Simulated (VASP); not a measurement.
**CuAu: convergence with the k-mesh and precision settings**

How sensitive are energy and pressure of CuAu to the k-mesh and precision settings? The series runs use PBEsol. The k-mesh tried: 2 2 2; 3 3 3; 4 4 3; 5 5 4; 7 7 5; 9 9 7; 12 12 9; 14 14 11. The precision settings tried: PREC = Low; PREC = Medium; PREC = Normal; PREC = Single; PREC = Accurate; LREAL = Auto; ADDGRID = .TRUE.; LASPH = .FALSE.. The start is a cell from a database of measured crystal structures.

Method: PBEsol; plane waves and PAW (Cu, Au), in VASP 6.6.1.

The database entry behind the starting cell is an old determination (1936), so it need not match the best structure at ambient conditions.

## 1. The starting structure

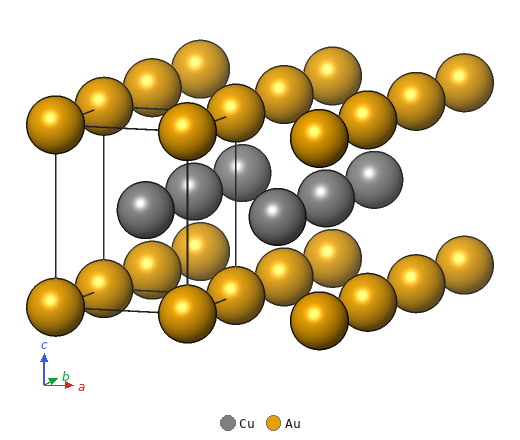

The starting structure, seen slightly off an axis (copper grey, gold orange). 2×3×1 cells are drawn. Some periodic images of atoms are drawn too.

As a file:

```
Cu Au
1.0
     2.81075    0.00000    0.00000
     0.00000    2.81075    0.00000
     0.00000    0.00000    3.68500
Cu Au
1 1
Direct
  0.50000 0.50000 0.50000
  0.00000 0.00000 0.00000
```

## 2. K-mesh: 2 2 2

The sum over the zone converges with the mesh, fast for insulators and slowly for metals. PBEsol restores the gradient expansion of exchange and is tuned for the cells of solids.

INCAR reads:

```
SYSTEM = CuAu
PREC = Accurate
ENCUT = 400
EDIFF = 1E-06
NELM = 100
ISMEAR = -1
SIGMA = 0.05
LREAL = .FALSE.
ALGO = Normal
GGA = PS
NBANDS = 17
LASPH = .TRUE.
LORBIT = 11
LWAVE = .FALSE.
LCHARG = .FALSE.
NCORE = 2
ISIF = 2
```

POSCAR reads:

```
CuAu
1.0
    2.8107494552      0.0000000000      0.0000000000
    0.0000000000      2.8107494552      0.0000000000
    0.0000000000      0.0000000000      3.6850000000
Cu Au
1 1
Direct
    0.5000000000      0.5000000000      0.5000000000
    0.0000000000      0.0000000000      0.0000000000
```

KPOINTS reads:

```
Automatic mesh
0
Gamma
2 2 2
0 0 0
```

Potentials, in the order of the species: Cu and Au (PBE family, release 64).

Command:

```sh
mpirun -np 2 vasp_std
```

Output:

```text
[banner, memory and clock lines left out]
running    2 mpi-ranks, on    1 nodes
 distrk:  each k-point on    2 cores,    1 groups
 distr:  one band on    2 cores,    1 groups

 POSCAR found type information on POSCAR CuAu
 POSCAR found :  2 types and       2 ions
|                                                                             |
|               ----> ADVICE to this user running VASP <----                  |
|                                                                             |
|     You enforced a specific xc type in the INCAR file but a different       |
|     [... a line on the potential file left out ...]
|     I HOPE YOU KNOW WHAT YOU ARE DOING!                                     |
|                                                                             |

 LDA part: xc-table for (Slater+PW92), standard interpolation
 POSCAR, INCAR and KPOINTS ok, starting setup
 FFT: planning ... GRIDC
 FFT: planning ... GRID_SOFT
 FFT: planning ... GRID
 WAVECAR not read
 entering main loop
       N       E                     dE             d eps       ncg     rms          rms(c)
DAV:   1     0.104665255584E+03    0.10467E+03   -0.95046E+03   220   0.150E+03
DAV:   2    -0.433771188445E+01   -0.10900E+03   -0.10363E+03   204   0.261E+02
DAV:   3    -0.751616639581E+01   -0.31785E+01   -0.30494E+01   257   0.530E+01
DAV:   4    -0.755453954457E+01   -0.38373E-01   -0.38343E-01   247   0.507E+00
DAV:   5    -0.755560634230E+01   -0.10668E-02   -0.10666E-02   293   0.802E-01    0.147E+01
DAV:   6    -0.708232411130E+01    0.47328E+00   -0.80150E+00   210   0.655E+01    0.765E+00
DAV:   7    -0.651554749323E+01    0.56678E+00   -0.35072E+00   265   0.622E+01    0.980E+00
DAV:   8    -0.634089741752E+01    0.17465E+00   -0.21424E+00   239   0.163E+01    0.278E+00
DAV:   9    -0.632766586240E+01    0.13232E-01   -0.42794E-02   278   0.630E+00    0.808E-01
DAV:  10    -0.632183475425E+01    0.58311E-02   -0.11708E-02   238   0.300E+00    0.232E-01
DAV:  11    -0.632155043370E+01    0.28432E-03   -0.98849E-04   272   0.426E-01    0.830E-02
DAV:  12    -0.632152775516E+01    0.22679E-04   -0.30399E-05   300   0.860E-02    0.274E-02
DAV:  13    -0.632152370303E+01    0.40521E-05   -0.11125E-05   281   0.908E-02    0.662E-03
DAV:  14    -0.632152322821E+01    0.47482E-06   -0.54843E-07   133   0.923E-03
   1 F= -.63215232E+01 E0= -.63099946E+01  d E =-.230573E-01
```

It took 2.6 s on 2 MPI ranks of AMD EPYC 7R43, shared host; peak memory 0.15 GiB; 3.9 s of CPU time.

The logs omit lines about the potential files and the build; timing stands in the text.

OUTCAR, selected parts (step 2):

```text
ion  position               nearest neighbor table
   1  0.500  0.500  0.500-   2 2.71   2 2.71   2 2.71   2 2.71   2 2.71   2 2.71   2 2.71   2 2.71

  LATTYP: Found a simple tetragonal cell.
 ALAT       =     2.8107494552
 C/A-ratio  =     1.3110382333

 Subroutine GETGRP returns: Found 16 space group operations
 (whereof 16 operations were pure point group operations)

The static configuration has the point symmetry D_4h.

 Found      6 irreducible k-points:

   k-points           NKPTS =      6   k-points in BZ     NKDIM =      6   number of bands    NBANDS=     17

   dimension x,y,z NGX =    18 NGY =   18 NGZ =   24
   dimension x,y,z NGXF=    36 NGYF=   36 NGZF=   48

   ENCUT  =  400.0 eV  29.40 Ry    5.42 a.u.   4.58  4.58  6.01*2*pi/ulx,y,z

   NELECT =      22.0000    total number of electrons

 k-points in reciprocal lattice and weights: Automatic mesh
   0.00000000  0.00000000  0.00000000       0.125
   0.50000000  0.00000000  0.00000000       0.250
   0.50000000  0.50000000  0.00000000       0.125
   0.00000000  0.00000000  0.50000000       0.125
   0.50000000  0.00000000  0.50000000       0.250
   0.50000000  0.50000000  0.50000000       0.125

 average (electrostatic) potential at core
       1 -62.1438       2 -65.3415

 E-fermi :   7.6983

 k-point     1 :       0.0000    0.0000    0.0000
  band No.  band energies     occupation
    ...
      7       5.7195      2.00000
      8       6.4353      2.00000
      9       6.8630      2.00000
     10       7.0908      1.99999
     11       7.0908      1.99999
     12      10.5941      0.00000
     13      16.5568      0.00000
     14      18.5332      0.00000
     15      18.5332      0.00000
     16      25.2433      0.00000
    ...

 k-point     2 :       0.5000    0.0000    0.0000
  band No.  band energies     occupation
    ...
      7       5.5535      2.00000
      8       5.6148      2.00000
      9       6.2043      2.00000
     10       6.3969      2.00000
     11       7.6858      1.12370
     12       8.1901      0.00011
     13      17.8543      0.00000
     14      18.0084      0.00000
     15      19.8376      0.00000
     16      19.8769      0.00000
    ...

 k-point     3 :       0.5000    0.5000    0.0000
  band No.  band energies     occupation
    ...
      6       6.8191      2.00000
      7       6.8748      2.00000
      8       6.9321      2.00000
      9       7.1877      1.99993
     10       7.1877      1.99993
     11       9.1280      0.00000
     12       9.1280      0.00000
     13      13.5730      0.00000
     14      15.3677      0.00000
     15      18.5913      0.00000
    ...

  Total        1.0318171      1.0318171      0.2582813      0.0000000      0.0000000     -0.0000000
  in kB       56.7847280     56.7847280     14.2141771      0.0000000      0.0000000     -0.0000000
  external PRESSURE =      42.5945444 kB  Pullay stress =       0.0000000 kB

  energy-cutoff  :      400.00
  volume of cell :       29.11
      direct lattice vectors                 reciprocal lattice vectors
     2.810749455  0.000000000  0.000000000     0.355776997  0.000000000  0.000000000
     0.000000000  2.810749455  0.000000000     0.000000000  0.355776997  0.000000000
     0.000000000  0.000000000  3.685000000     0.000000000  0.000000000  0.271370421

 POSITION                                       TOTAL-FORCE (eV/Angst)
 -----------------------------------------------------------------------------------
      1.40537      1.40537      1.84250         0.000000      0.000000      0.000000
      0.00000      0.00000      0.00000         0.000000      0.000000      0.000000
 -----------------------------------------------------------------------------------
    total drift:                                0.000000     -0.000000     -0.000000

  FREE ENERGIE OF THE ION-ELECTRON SYSTEM (eV)
  ---------------------------------------------------
  free  energy   TOTEN  =        -6.3215232282 eV

  energy  without entropy=       -6.2984659253  energy(sigma->0) =       -6.30999458

 total charge
# of ion       s       p       d       tot
------------------------------------------
    1        0.370   0.364   9.186   9.919
    2        0.494   0.505   8.683   9.682
--------------------------------------------------
tot          0.863   0.868  17.869  19.601

[... 3 further parts left out ...]
```

The PAW data sets were made with PBE, which is usual practice but a small mismatch for other functionals.

Numbers from this step:

* SCF cycles: 14
* electrons: 22
* bands: 17
* irreducible k-points: 6
* symmetry operations: 16
* free energy (TOTEN): -6.322 eV
* energy at zero smearing: -6.310 eV
* Fermi energy: 7.698 eV
* pressure: 4.259 GPa
* metallic: yes

The series starts at -3.1550 eV an atom and 4.26 GPa, after 14 cycles in 2.6 s.

## 3. K-mesh: 3 3 3

INCAR, as its differences from that of step 2:

```diff
@@ -15,3 +15,3 @@
 LCHARG = .FALSE.
-NCORE = 2
+KPAR = 2
 ISIF = 2
```

POSCAR is that of step 2.

KPOINTS reads:

```
Automatic mesh
0
Gamma
3 3 3
0 0 0
```

Command:

```sh
mpirun -np 2 vasp_std
```

Output:

```text
[banner, memory and clock lines left out]
running    2 mpi-ranks, on    1 nodes
[...]
[... a notice as in an earlier step ...]

 LDA part: xc-table for (Slater+PW92), standard interpolation
 POSCAR, INCAR and KPOINTS ok, starting setup
[...]
entering main loop
       N       E                     dE             d eps       ncg     rms          rms(c)
DAV:   1     0.106521378105E+03    0.10652E+03   -0.94198E+03   220   0.148E+03
DAV:   2    -0.624612990638E+01   -0.11277E+03   -0.10553E+03   205   0.271E+02
DAV:   3    -0.971730778031E+01   -0.34712E+01   -0.34277E+01   266   0.593E+01
DAV:   4    -0.975699356439E+01   -0.39686E-01   -0.39671E-01   246   0.514E+00
[...]
DAV:  11    -0.862222646952E+01    0.21451E-04   -0.20668E-04   319   0.452E-01    0.240E-02
DAV:  12    -0.862222161578E+01    0.48537E-05   -0.23057E-05   318   0.116E-01    0.516E-03
DAV:  13    -0.862222109806E+01    0.51772E-06   -0.56338E-07   139   0.118E-02
   1 F= -.86222211E+01 E0= -.86138902E+01  d E =-.166618E-01
```

The job ended after 2.6 s (2 MPI ranks; peak memory 0.18 GiB; 4.1 s of CPU time).

From OUTCAR (step 3):

```text
  Total       -0.6030611     -0.6030611     -0.9333433      0.0000000      0.0000000     -0.0000000
  in kB      -33.1886939    -33.1886939    -51.3653461      0.0000000      0.0000000     -0.0000000
  external PRESSURE =     -39.2475780 kB  Pullay stress =       0.0000000 kB

  FREE ENERGIE OF THE ION-ELECTRON SYSTEM (eV)
  ---------------------------------------------------
  free  energy   TOTEN  =        -8.6222210981 eV

  energy  without entropy=       -8.6055592940  energy(sigma->0) =       -8.61389020

[... 3 parts as in an earlier step ...]

[... 1 further part left out ...]
[key lines of the parts left out:]
E-fermi :   8.4107
```

Against the run before the energy moves by -1151.95 meV an atom and the pressure by -8.18 GPa, after 13 cycles in 2.6 s.

## 4. K-mesh: 4 4 3

INCAR is that of step 3.

POSCAR is that of step 3.

KPOINTS reads:

```
Automatic mesh
0
Gamma
4 4 3
0 0 0
```

Command:

```sh
mpirun -np 2 vasp_std
```

Output:

```text
[... set-up lines as in an earlier step ...]
 entering main loop
       N       E                     dE             d eps       ncg     rms          rms(c)
DAV:   1     0.112548791321E+03    0.11255E+03   -0.95598E+03   440   0.145E+03
DAV:   2    -0.600058246606E+01   -0.11855E+03   -0.11080E+03   417   0.277E+02
DAV:   3    -0.934272580138E+01   -0.33421E+01   -0.33107E+01   486   0.582E+01
DAV:   4    -0.939077687878E+01   -0.48051E-01   -0.48016E-01   527   0.554E+00
[...]
DAV:  11    -0.815230549080E+01    0.58090E-04   -0.40794E-04   617   0.492E-01    0.263E-02
DAV:  12    -0.815229816000E+01    0.73308E-05   -0.22790E-05   650   0.103E-01    0.960E-03
DAV:  13    -0.815229748676E+01    0.67324E-06   -0.14078E-06   277   0.419E-02
   1 F= -.81522975E+01 E0= -.81450281E+01  d E =-.145388E-01
```

It took 3.2 s on 2 MPI ranks; peak memory 0.18 GiB.

From OUTCAR (step 4):

```text
  Total       -0.2215010     -0.2215010     -1.3184990      0.0000000     -0.0000000      0.0000000
  in kB      -12.1900240    -12.1900240    -72.5618990      0.0000000     -0.0000000      0.0000000
  external PRESSURE =     -32.3139823 kB  Pullay stress =       0.0000000 kB

  FREE ENERGIE OF THE ION-ELECTRON SYSTEM (eV)
  ---------------------------------------------------
  free  energy   TOTEN  =        -8.1522974868 eV

  energy  without entropy=       -8.1377587213  energy(sigma->0) =       -8.14502810

[... 2 parts as in an earlier step ...]

[... 2 further parts left out ...]
[key lines of the parts left out:]
E-fermi :   8.5621
```

Against the run before the energy moves by +234.43 meV an atom and the pressure by +0.69 GPa, after 13 cycles in 3.2 s.

## 5. K-mesh: 5 5 4

INCAR is that of step 4.

POSCAR is that of step 4.

KPOINTS reads:

```
Automatic mesh
0
Gamma
5 5 4
0 0 0
```

Command:

```sh
mpirun -np 2 vasp_std
```

Output:

```text
[... set-up lines as in an earlier step ...]
 entering main loop
       N       E                     dE             d eps       ncg     rms          rms(c)
DAV:   1     0.114155483128E+03    0.11416E+03   -0.95314E+03   652   0.151E+03
DAV:   2    -0.583540248417E+01   -0.11999E+03   -0.11262E+03   636   0.273E+02
DAV:   3    -0.959381292069E+01   -0.37584E+01   -0.37250E+01   720   0.598E+01
DAV:   4    -0.964325096645E+01   -0.49438E-01   -0.49407E-01   772   0.563E+00
[...]
DAV:  11    -0.844985126191E+01    0.93586E-05   -0.10245E-04   889   0.250E-01    0.322E-02
DAV:  12    -0.844984620187E+01    0.50600E-05   -0.15536E-05   938   0.113E-01    0.455E-03
DAV:  13    -0.844984592256E+01    0.27931E-06   -0.33004E-07   374   0.931E-03
   1 F= -.84498459E+01 E0= -.84470467E+01  d E =-.559849E-02
```

It took 3.8 s on 2 MPI ranks; peak memory 0.19 GiB.

Parts of OUTCAR (step 5):

```text
  Total       -0.8019836     -0.8019836     -0.8929138      0.0000000      0.0000000     -0.0000000
  in kB      -44.1361375    -44.1361375    -49.1403630      0.0000000      0.0000000     -0.0000000
  external PRESSURE =     -45.8042126 kB  Pullay stress =       0.0000000 kB

  FREE ENERGIE OF THE ION-ELECTRON SYSTEM (eV)
  ---------------------------------------------------
  free  energy   TOTEN  =        -8.4498459226 eV

  energy  without entropy=       -8.4442474317  energy(sigma->0) =       -8.44704668

[... 2 parts as in an earlier step ...]

[... 2 further parts left out ...]
[key lines of the parts left out:]
E-fermi :   8.8472
```

Against the run before the energy moves by -151.01 meV an atom and the pressure by -1.35 GPa, after 13 cycles in 3.8 s.

## 6. K-mesh: 7 7 5

INCAR is that of step 5.

POSCAR is that of step 5.

KPOINTS reads:

```
Automatic mesh
0
Gamma
7 7 5
0 0 0
```

Command:

```sh
mpirun -np 2 vasp_std
```

Output:

```text
[... set-up lines as in an earlier step ...]
 entering main loop
       N       E                     dE             d eps       ncg     rms          rms(c)
DAV:   1     0.108225800559E+03    0.10823E+03   -0.94647E+03  1124   0.149E+03
DAV:   2    -0.627666058552E+01   -0.11450E+03   -0.10797E+03  1053   0.272E+02
DAV:   3    -0.955643778415E+01   -0.32798E+01   -0.32476E+01  1261   0.566E+01
DAV:   4    -0.959579883105E+01   -0.39361E-01   -0.39343E-01  1289   0.512E+00
[...]
DAV:  11    -0.838153455339E+01    0.25148E-05   -0.94928E-05  1527   0.194E-01    0.405E-02
DAV:  12    -0.838152829268E+01    0.62607E-05   -0.17761E-05  1485   0.139E-01    0.401E-03
DAV:  13    -0.838152811953E+01    0.17315E-06   -0.48294E-07   638   0.764E-03
   1 F= -.83815281E+01 E0= -.83801983E+01  d E =-.265972E-02
```

The job ended after 5 s (2 MPI ranks; peak memory 0.19 GiB).

From OUTCAR (step 6):

```text
  Total       -0.7363859     -0.7363859     -0.8702821      0.0000000      0.0000000      0.0000000
  in kB      -40.5260513    -40.5260513    -47.8948546      0.0000000      0.0000000      0.0000000
  external PRESSURE =     -42.9823191 kB  Pullay stress =       0.0000000 kB

  FREE ENERGIE OF THE ION-ELECTRON SYSTEM (eV)
  ---------------------------------------------------
  free  energy   TOTEN  =        -8.3815281195 eV

  energy  without entropy=       -8.3788684007  energy(sigma->0) =       -8.38019826

[... 2 parts as in an earlier step ...]

[... 2 further parts left out ...]
[key lines of the parts left out:]
E-fermi :   8.4460
```

Against the run before the energy moves by +33.42 meV an atom and the pressure by +0.28 GPa, after 13 cycles in 5 s.

## 7. K-mesh: 9 9 7

INCAR is that of step 6.

POSCAR is that of step 6.

KPOINTS reads:

```
Automatic mesh
0
Gamma
9 9 7
0 0 0
```

Command:

```sh
mpirun -np 2 vasp_std
```

Output:

```text
[... set-up lines as in an earlier step ...]
 entering main loop
       N       E                     dE             d eps       ncg     rms          rms(c)
DAV:   1     0.107057037832E+03    0.10706E+03   -0.94264E+03  2200   0.150E+03
DAV:   2    -0.622012664987E+01   -0.11328E+03   -0.10719E+03  2066   0.266E+02
DAV:   3    -0.953213857603E+01   -0.33120E+01   -0.32805E+01  2584   0.577E+01
DAV:   4    -0.957312179406E+01   -0.40983E-01   -0.40965E-01  2511   0.520E+00
[...]
DAV:  11    -0.836520156129E+01    0.39566E-05   -0.69002E-05  2820   0.101E-01    0.396E-02
DAV:  12    -0.836519671163E+01    0.48497E-05   -0.10526E-05  2641   0.110E-01    0.396E-03
DAV:  13    -0.836519658179E+01    0.12984E-06   -0.37731E-07  1250   0.628E-03
   1 F= -.83651966E+01 E0= -.83632912E+01  d E =-.381076E-02
```

Run time: 7.8 s. Hardware: 2 MPI ranks; peak memory 0.21 GiB.

OUTCAR, selected parts (step 7):

```text
  Total       -0.7644592     -0.7644592     -0.8085301      0.0000000      0.0000000      0.0000000
  in kB      -42.0710277    -42.0710277    -44.4964140      0.0000000      0.0000000      0.0000000
  external PRESSURE =     -42.8794898 kB  Pullay stress =       0.0000000 kB

  FREE ENERGIE OF THE ION-ELECTRON SYSTEM (eV)
  ---------------------------------------------------
  free  energy   TOTEN  =        -8.3651965818 eV

  energy  without entropy=       -8.3613858248  energy(sigma->0) =       -8.36329120

[... 2 parts as in an earlier step ...]

[... 2 further parts left out ...]
[key lines of the parts left out:]
E-fermi :   8.4973
```

Against the run before the energy moves by +8.45 meV an atom and the pressure by +0.01 GPa, after 13 cycles in 7.8 s.

## 8. K-mesh: 12 12 9

INCAR is that of step 7.

POSCAR is that of step 7.

KPOINTS reads:

```
Automatic mesh
0
Gamma
12 12 9
0 0 0
```

Command:

```sh
mpirun -np 2 vasp_std
```

Output:

```text
[... set-up lines as in an earlier step ...]
 entering main loop
       N       E                     dE             d eps       ncg     rms          rms(c)
DAV:   1     0.103364595145E+03    0.10336E+03   -0.94401E+03  5234   0.150E+03
DAV:   2    -0.620149207432E+01   -0.10957E+03   -0.10331E+03  4855   0.265E+02
DAV:   3    -0.952258414184E+01   -0.33211E+01   -0.32706E+01  5851   0.568E+01
DAV:   4    -0.956430069248E+01   -0.41717E-01   -0.41695E-01  6055   0.523E+00
[...]
DAV:  11    -0.834752977000E+01    0.14454E-04   -0.99057E-05  5908   0.105E-01    0.392E-02
DAV:  12    -0.834752478781E+01    0.49822E-05   -0.15454E-05  6478   0.136E-01    0.426E-03
DAV:  13    -0.834752457480E+01    0.21300E-06   -0.81925E-07  2952   0.251E-02
   1 F= -.83475246E+01 E0= -.83439218E+01  d E =-.720562E-02
```

Wall time 16 s (2 MPI ranks); peak memory 0.26 GiB; 32 s of CPU time.

Parts of OUTCAR (step 8):

```text
  Total       -0.6712383     -0.6712383     -0.8525365      0.0000000     -0.0000000      0.0000000
  in kB      -36.9407357    -36.9407357    -46.9182514      0.0000000     -0.0000000      0.0000000
  external PRESSURE =     -40.2665743 kB  Pullay stress =       0.0000000 kB

  FREE ENERGIE OF THE ION-ELECTRON SYSTEM (eV)
  ---------------------------------------------------
  free  energy   TOTEN  =        -8.3475245748 eV

  energy  without entropy=       -8.3403189524  energy(sigma->0) =       -8.34392176

[... 2 parts as in an earlier step ...]

[... 2 further parts left out ...]
[key lines of the parts left out:]
E-fermi :   8.4770
```

Against the run before the energy moves by +9.68 meV an atom and the pressure by +0.26 GPa, after 13 cycles in 16 s.

[end of part 1 of 3]

[Lines on the potential files, build, host, timing and source positions are cut from VASP's logs without a mark.]

[Logs are printed without paths, hosts, clocks, repeated set-up lines and the standing remarks that a program may print on its own settings, such as how far it seeks lower states.]

[Hosts, paths, dates, database ids (printed as entryN), source tags and the programs' standing remarks are cut or masked in the printed files.]

[A measured line is paired with the nearest computed mode of its activity, which favours agreement.]

[In band tables of VASP the shares of atoms and orbitals are scaled to a sum of 1 inside the atoms' spheres.]
